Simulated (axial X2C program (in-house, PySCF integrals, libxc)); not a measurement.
## Run report: AgO⁻, relativistic diatomic calculation

- system: AgO⁻. The reference is closed-shell AgO⁻; the roots are vertical excitation energies. The distance is the PBE0 minimum at charge −1.
- method: EOM-EE-CCSD, two-component X2C with atomic mean-field Coulomb and Gaunt terms, Ag dyall-acv3z, O dyall-av3z (cores contracted) (axial X2C program (in-house, PySCF integrals, libxc))

**The input**
```
{"zs": [47, 8], "q": -1, "bas": ["dyall-acv3z", "dyall-av3z"], "r0": 1.96, "eom": "ee", "thr": -2.0, "nmax": 88}
```

The line is the task of a batch: nuclear charges, charge, bases, a first guess of the distance and further settings. This report covers the levels named above. The log is that of the reference distance 1.907 Å.

Hardware: 1 thread of Arm Neoverse N1, 98 GiB of memory available, shared host.

Launched within a batch (the task file carries these settings):
```bash
python <driver script> task.json out
```

**Log**
```
two-component X2C + atomic mean field  HF
basis functions 213  fitting functions 983  grid points 5080
iter        total energy     max residual
   1      -5378.586529893     2.40e+01
   2      -5380.662106718     2.23e+01
   3      -5382.409901879     1.88e+01
   4      -5384.303974016     1.12e+01
   5      -5384.961342867     3.70e+00
   6      -5385.062041290     2.25e+00
   7      -5385.143350035     1.96e+00
   8      -5385.180113535     2.06e+00
   9      -5385.223724025     1.80e+00
  10      -5385.271864161     1.02e+00
  11      -5385.288008157     8.38e-01
  12      -5385.303935738     3.70e-01
  13      -5385.314078531     3.66e-01
  14      -5385.324751809     3.74e-01
  15      -5385.332936768     4.62e-01
  16      -5385.338484864     4.30e-01
  17      -5385.341367934     3.87e-01
  18      -5385.343537724     2.85e-01
  19      -5385.347078873     2.06e-01
  20      -5385.352827657     1.29e-01
  21      -5385.358585315     1.37e-01
  22      -5385.364064153     1.92e-01
  23      -5385.369425477     3.08e-01
  24      -5385.373152882     3.02e-01
  25      -5385.378073504     2.50e-01
  26      -5385.381061326     2.11e-01
  27      -5385.382240888     1.73e-01
  28      -5385.384424867     3.43e-01
  29      -5385.394152055     7.06e-01
  30      -5385.401559358     9.95e-01
  31      -5385.410702383     1.09e+00
  32      -5385.427196924     7.01e-01
  33      -5385.452008328     2.08e-01
  34      -5385.458927054     1.87e-01
  35      -5385.463965228     9.51e-02
  36      -5385.468355081     1.96e-01
  37      -5385.471854758     1.46e-01
  38      -5385.474002838     4.05e-02
  39      -5385.475101870     3.54e-02
  40      -5385.475740491     3.72e-02
  41      -5385.476102613     1.96e-02
  42      -5385.476333024     1.52e-02
  43      -5385.476486880     2.12e-02
  44      -5385.476597164     6.19e-03
  45      -5385.476683021     1.56e-02
  46      -5385.476735761     6.29e-03
  47      -5385.476768220     8.28e-03
  48      -5385.476791221     6.16e-03
  49      -5385.476807009     7.42e-03
  50      -5385.476814770     2.42e-03
  51      -5385.476817903     1.96e-03
  52      -5385.476819432     1.02e-03
  53      -5385.476820283     9.42e-04
  54      -5385.476820715     7.08e-04
  55      -5385.476820917     5.04e-04
  56      -5385.476821014     3.34e-04
  57      -5385.476821061     2.43e-04
  58      -5385.476821086     1.21e-04
  59      -5385.476821096     8.91e-05
  60      -5385.476821100     4.55e-05
  61      -5385.476821101     4.50e-05
  62      -5385.476821102     2.99e-05
  63      -5385.476821103     1.23e-05
  64      -5385.476821103     1.41e-05
  65      -5385.476821103     5.26e-06
  66      -5385.476821103     6.94e-06
  67      -5385.476821103     5.06e-06
  68      -5385.476821103     1.70e-06
converged
one-electron -7648.94374063  Coulomb 2318.35148998  exact exchange -156.39066972  xc functional 0.00000000  nuclear repulsion 104.33698548  atomic mean-field constant -2.83088621
correlated 18  virtual 294  natural virtual 84  E(MP2) -0.771486526  MP2 remainder -0.147738645
iter   CCSD correlation   residual
   1     -0.527354548   3.88e-01
   2     -0.557260329   3.71e-01
   3     -0.565112937   7.88e-02
   4     -0.568543323   4.37e-02
   5     -0.569016230   2.83e-02
   6     -0.569019510   1.28e-02
   7     -0.569049340   8.11e-03
   8     -0.569123398   4.28e-03
   9     -0.568913366   3.32e-03
  10     -0.569027939   1.94e-03
  11     -0.569039005   1.02e-03
  12     -0.569031127   7.10e-04
  13     -0.569045528   4.17e-04
  14     -0.569049327   2.75e-04
  15     -0.569051315   2.24e-04
  16     -0.569053696   1.73e-04
  17     -0.569055783   1.39e-04
  18     -0.569054552   1.21e-04
  19     -0.569055338   1.09e-04
  20     -0.569055249   9.47e-05
  21     -0.569053493   7.81e-05
  22     -0.569053542   5.38e-05
  23     -0.569053480   3.78e-05
  24     -0.569053076   2.60e-05
  25     -0.569053052   1.76e-05
  26     -0.569053413   1.18e-05
  27     -0.569053270   8.30e-06
  28     -0.569053269   5.31e-06
(T) -0.021689394104331447  T1 0.0601  D1 0.1074  max T2 0.069
EOM-EE-CCSD roots
2*Omega      energy/Eh   energy/eV  one-particle weight
    0       0.02107357      0.5734      0.911
    0       0.02182286      0.5938      0.907
    0       0.03550629      0.9662      0.954
    0       0.07099711      1.9319      0.889  not converged
    0       0.07142772      1.9436      0.891  not converged
    2       0.01988160      0.5410      0.909
    2       0.03172105      0.8632      0.904
    2       0.03667693      0.9980      0.929
    2       0.07140023      1.9429      0.891  not converged
    4       0.01891195      0.5146      0.908
    4       0.07180208      1.9538      0.890
    4       0.07363107      2.0036      0.890
    6       0.07165680      1.9499      0.890
```

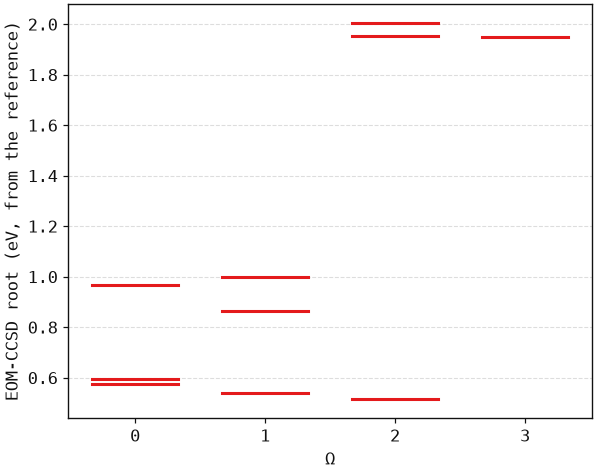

**Figure 1.** EOM-CCSD roots by Ω at 1.91 Å. The lowest has Ω = 2 and lies at 0.515 eV, with one-particle weight 0.91.

**Summary**

- outcome: converged
- HF energy of the reference AgO⁻: −5385.47682 hartree
- MP2 energy of the reference AgO⁻: −5386.24831 hartree
- CCSD energy of the reference AgO⁻ (with the MP2 share of the virtual spinors left out of the coupled-cluster step): −5386.19361 hartree
- CCSD(T) energy of the reference AgO⁻: −5386.21530 hartree
- T1 diagnostic (spinor form; for a closed shell √2 times the usual value): 0.060
- wall time: 4.1 min
- peak memory: 1 GiB

**Remarks**

To bear in mind: some roots did not converge.
